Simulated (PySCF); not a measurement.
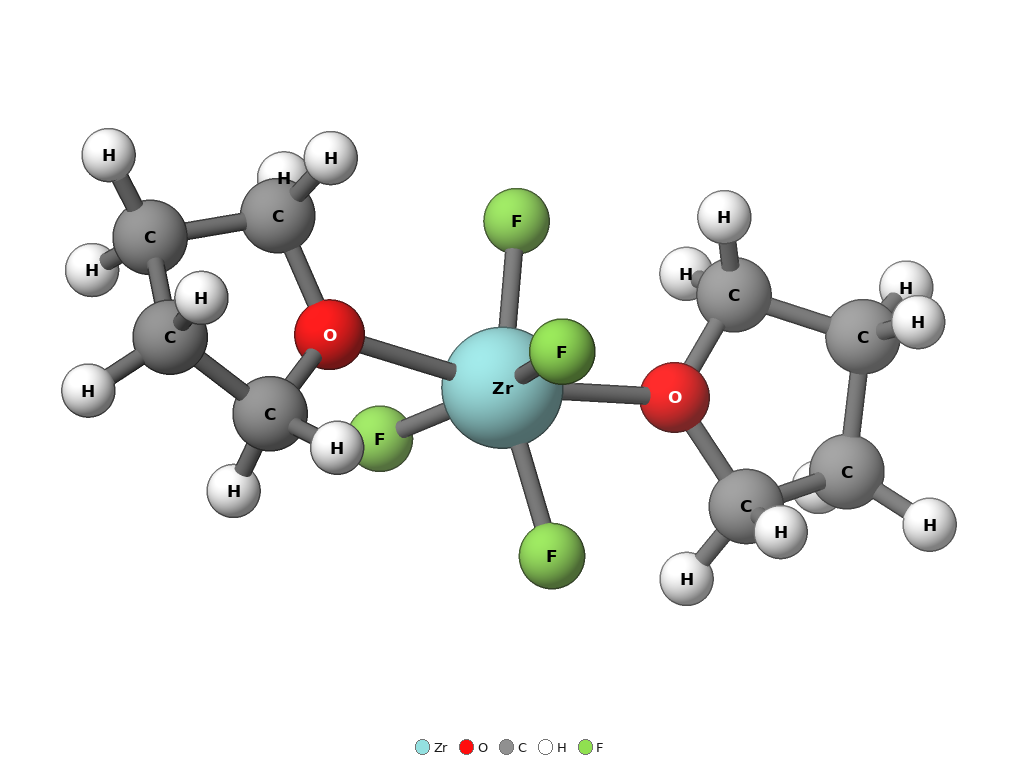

The species is neutral and a spin singlet. The geometry was computed by an optimisation with PBE0-D3(BJ)/def2-SVP. No frequency run is at hand to confirm it as a minimum. Level of theory: CAM-B3LYP/def2-SVPD, gas phase, core potentials on Zr (PySCF 2.14.0). Excitations: vertical, linear response.

Predict the main results.

The species is C₈H₁₆F₄O₂Zr (`[F][Zr]([F])([F])([F])(<-[O]1CCCC1)<-[O]1CCCC1`).
- dipole moment: 1.49 D
- HOMO energy (Kohn–Sham orbital): −9.82 eV
- LUMO energy (Kohn–Sham orbital): 0.88 eV
- HOMO–LUMO gap: 10.70 eV
- mean static polarisability: 134.7 bohr³
- lowest vertical singlet excitation: 7.36 eV
- its oscillator strength: 0.000
- brightest of the 10 lowest singlets: 8.13 eV
- its oscillator strength: 0.08

Timing: the TDDFT CAM-B3LYP/def2-SVPD run behind this (31 atoms in its input) took 4.3 min of wall time on 2 threads of Intel Xeon 6975P-C, with a peak memory of 4.6 GiB. The host was shared, so the time is rough.
